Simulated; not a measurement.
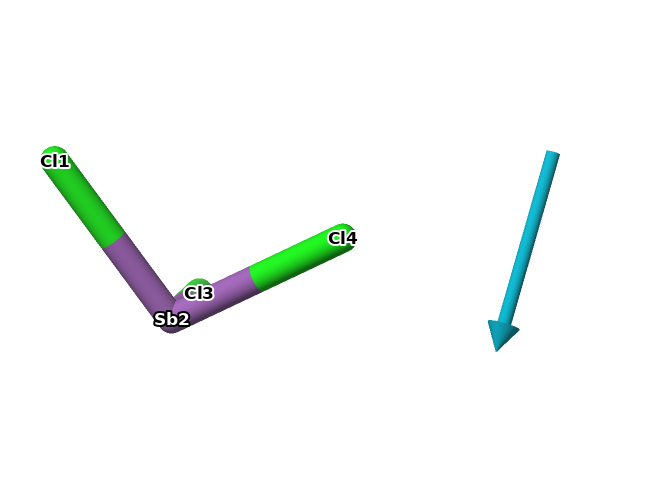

The arrow beside the molecule shows the direction of the dipole moment, from the negative to the positive end (its length means nothing). Geometry: relaxed with PBE0-D4/def2-TZVP with one coordinate held away from its value at the minimum. Level of theory: RKS PBE0-D4/def2-TZVP, core potentials on Sb.

**How large is the dipole moment?**

2.54 D; it points from the side of Cl1, Cl4 to the side of Sb2 (the outermost atoms at the two ends).

The run behind this (4 atoms in its input) took 8 s of wall time on 4 threads (processor not recorded). The program was a development build.
